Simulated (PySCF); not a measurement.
C5H9N (SMILES [H]/N=C(\C)C(=C)C)

Input file:

```
{"job": {"kind": "nmr", "xc": "PBE0", "basis": "pcSseg-1", "pop": false}, "charge": 0, "multiplicity": 1}
C     -1.316907    -0.037378     1.380396
C     -0.574084    -0.362833     0.319460
C     -0.289554    -1.773035    -0.100100
C      0.026808     0.703993    -0.547811
C      1.446141     1.080356    -0.215166
N     -0.677653     1.195590    -1.484409
H     -1.758692    -0.806377     2.020904
H     -1.518805     1.006589     1.634762
H     -0.727910    -2.498519     0.599202
H     -0.707435    -1.953697    -1.103972
H      0.793973    -1.966763    -0.166755
H      2.092352     0.189046    -0.183672
H      1.486819     1.531582     0.788998
H      1.858464     1.791981    -0.945368
H     -0.133516     1.899464    -1.996470
```

Launched as:

```sh
OMP_NUM_THREADS=1 python ens_run.py task.json out
```

Geometry: PBE0-D3(BJ)/def2-SVP.

All numbers below come from PBE0/pcSseg-1, SCF density, gas phase, non-relativistic in PySCF 2.14.0.

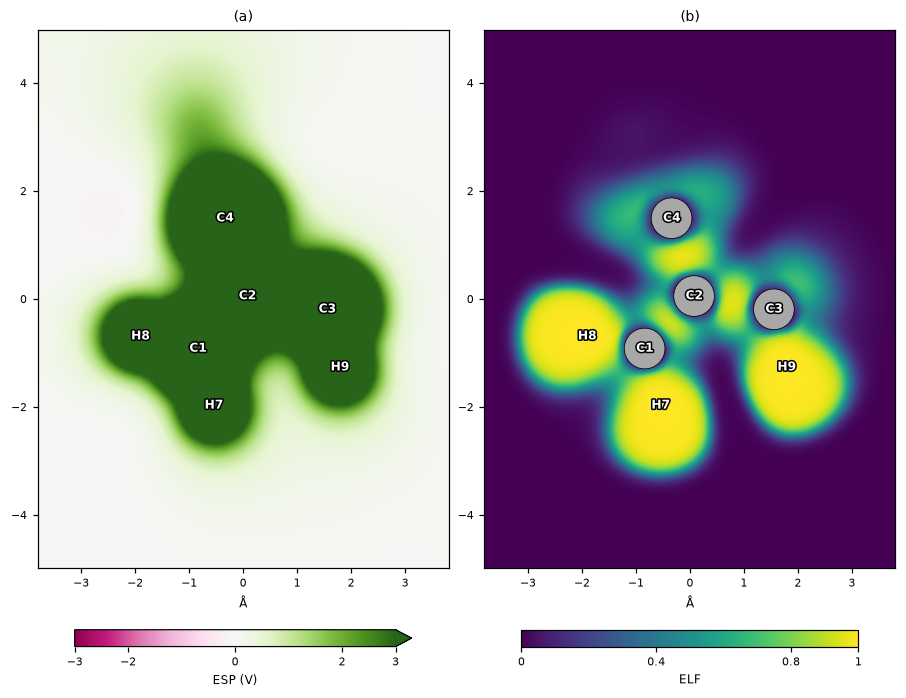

Figure 1. (a) electrostatic potential; (b) electron localisation function on the plane of atoms C3, C2 and C4. Grey discs cover the atomic cores in the ELF map.

### Interpret the plot.

Atoms in the plane: C and H. C–C (1.34 Å): the ELF peaks at about 0.90 between the atoms (a multiple bond). C–C (1.50 Å): the ELF peaks at about 0.95 between the atoms (a shared electron pair). C–H (1.09 Å): the ELF climbs to about 1 towards the hydrogen, as it does in any bond to H; a covalent bond by its length. The potential has no marked negative region in this plane.

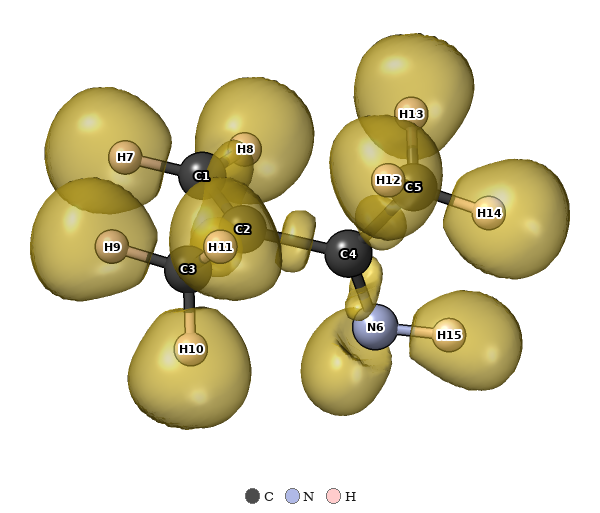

Figure 2. Isosurface of the electron localisation function at 0.85 (yellow), seen at an oblique angle. Core shells and regions of very low density are left out.

### Identify the bonds, lone pairs and shells in this picture.

The surface consists of four regions between bonded C–C atoms (shared pairs), one region between bonded C–N atoms (shared pairs), nine regions around hydrogen nuclei and one lobe on N, pointing away from the bonds (lone pairs).


C–N (1.27 Å): the ELF peaks at about 0.90 between the atoms; a multiple bond.

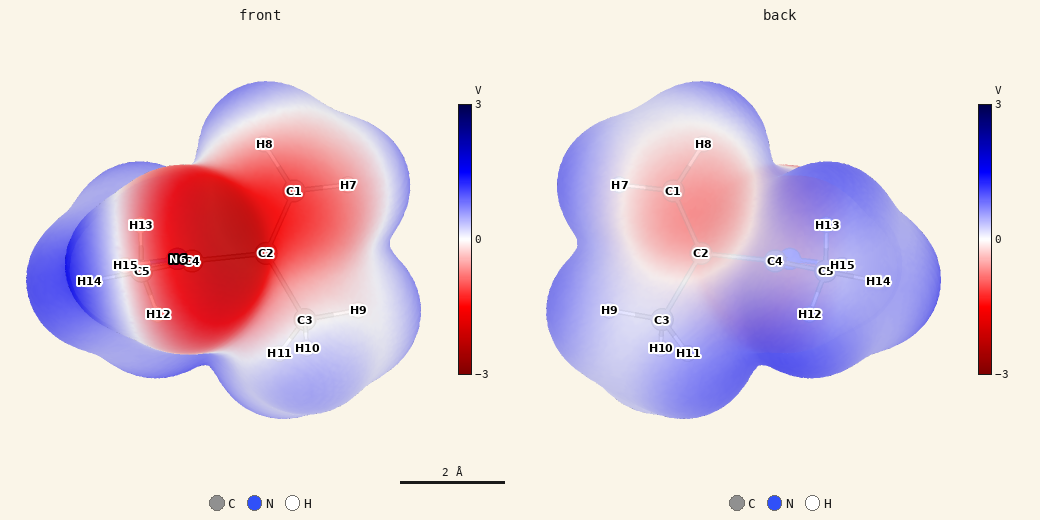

Figure 3. The molecular electrostatic potential painted on the density surface at 0.002 e/bohr³, seen from the front and from behind; red is negative and blue positive.

### Describe the electrostatic potential map.

The most negative region (about −2.2 V) lies over N6, the most positive (about +1.3 V) over H15. N6 is a likely acceptor of a hydrogen bond.

### How polar is the molecule by this calculation?

Its dipole moment is 2.41 D.

Time and hardware: the PBE0/pcSseg-1 NMR shielding run behind this (15 atoms in its input) needed 12 s of wall time on one thread of Intel Xeon 6975P-C, with a peak memory of 0.74 GiB. The host was shared with other jobs.
